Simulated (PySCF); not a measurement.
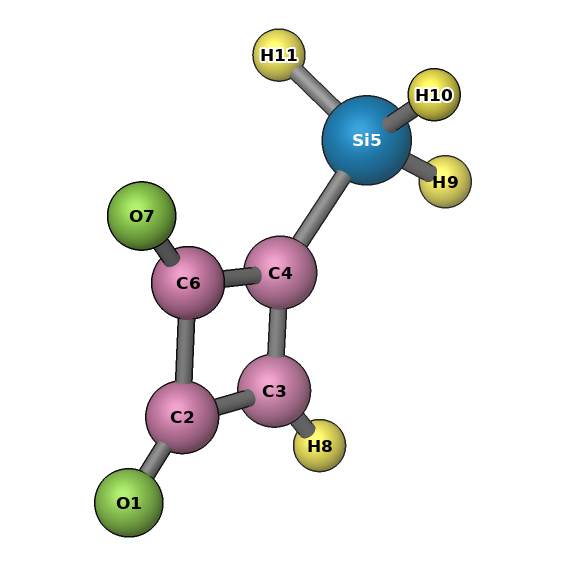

The geometry was computed by an optimisation with GFN2-xTB. No frequency run is at hand to confirm it as a minimum. Properties computed with B3LYP/pcJ-1 indirect spin-spin coupling, non-relativistic, gas phase (PySCF 2.14.0). Isotopes: 13C, 1H, 17O, 29Si.

Give the spin–spin coupling constants of these pairs, with the number of bonds between them: C4/Si5, Si5/H10, Si5/H9, Si5/H11, C3/Si5, Si5/C6, C2/Si5, Si5/H8.

| pair | bonds apart | J (Hz) |
| --- | --- | --- |
| C4, Si5 | 1 | −53.4 |
| Si5, H10 | 1 | −233.5 |
| Si5, H9 | 1 | −223.2 |
| Si5, H11 | 1 | −233.4 |
| C3, Si5 | 2 | −3.7 |
| Si5, C6 | 2 | −4.4 |
| C2, Si5 | 3 | −15.3 |
| Si5, H8 | 3 | −2.5 |

The geometry is semi-empirical. Around Si such bond lengths and angles can be off by a tenth of an ångström or more and by several degrees, and values that hang on the shape move with them.

Cost: the B3LYP/pcJ-1 indirect spin-spin coupling run behind this (11 atoms in its input) needed 20 s on one thread of AMD EPYC 9R45, with a peak memory of 0.98 GiB. The host was shared with other jobs, which can slow a run.
